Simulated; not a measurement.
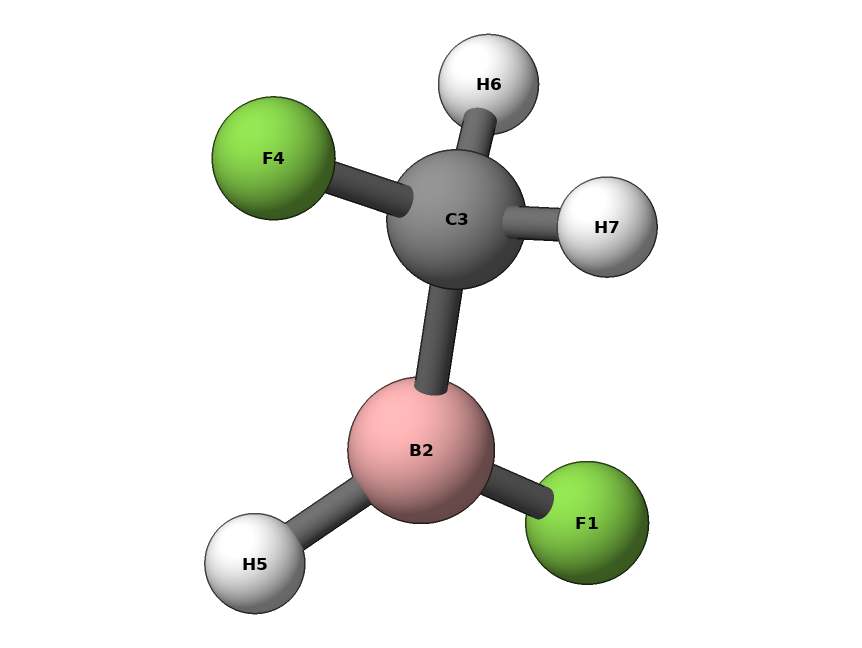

The questions are on Mulliken charges. Computed geometry: PBE0-D4/def2-TZVP optimisation. No frequency run is at hand to confirm it as a minimum. Method: RKS PBE0-D4/def2-TZVP.

Give the Mulliken charges atom by atom.

```
atom  value (e)
  F1      −0.23
  B2       0.22
  C3      −0.02
  F4      −0.23
  H5       0.01
  H6       0.13
  H7       0.13
```

Mulliken values depend strongly on the basis set and can even reverse the polarity of a bond.

Cost: the PBE0-D4/def2-TZVP relaxation behind this (7 atoms in its input) needed 12 s of wall time on 2 threads of Arm Neoverse V1. The host was shared, and the program was a development build.
